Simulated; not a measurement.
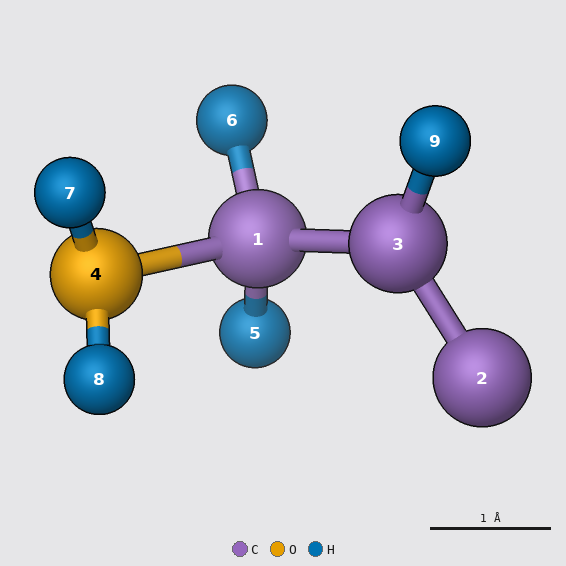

Charge +1, singlet. The geometry was computed by an optimisation with PBE-D4/def2-SVP. No frequency run is at hand to confirm it as a minimum.

Question: How are the neighbours of atom 4 arranged?

Answer: O4 has 3 neighbours (C1 at 1.59, H7 at 0.99, H8 at 0.99 Å); the arrangement is trigonal pyramidal.

Question: What is the geometry at C3?

Answer: C3 has 3 neighbours (C1 at 1.48, C2 at 1.33, H9 at 1.11 Å); the arrangement is trigonal planar.

Question: What is the geometry at C1?

Answer: C1 has 4 neighbours (C3 at 1.48, O4 at 1.59, H5 at 1.11, H6 at 1.11 Å); the arrangement is tetrahedral.

Question: What is the dihedral angle O4–C1–C3–C2?

Answer: 102° in size, that is anticlinal.

Cost: the run behind this (9 atoms in its input) needed 15 s of wall time on 2 threads of Arm Neoverse V1. The host was shared with other jobs. The program was a development build.
